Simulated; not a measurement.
# The crystal structure of BiSb

BiSb (space group Pm3̄m, No. 221), with a = 3.832 Å. This is the relaxed structure, by PBEsol.

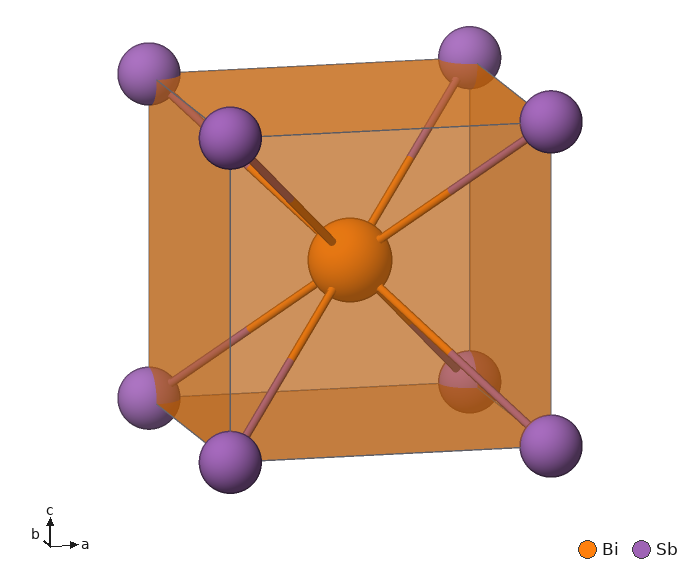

The Bi atoms sit inside the shaded polyhedra. Thin lines mark the conventional cell.

Each Bi has eight Sb neighbours, 3.32 Å away, at the corners of a regular cube. The BiSb₈ cubes share faces, edges and corners with one another. Each Sb is bound to eight Bi. The bonds link all atoms into one three-dimensional net.

With 1 formula unit in a cell of 56.3 Å³ the density is 9.76 g/cm³. The structure was constructed for the calculation and doesn't come from an experiment.

Run time: 7.7 s on 4 threads of Arm Neoverse V2, shared host (cell relaxation, PBEsol, BiSb, 2 atoms, k-mesh 10×10×10, cutoff 1088.5 eV).
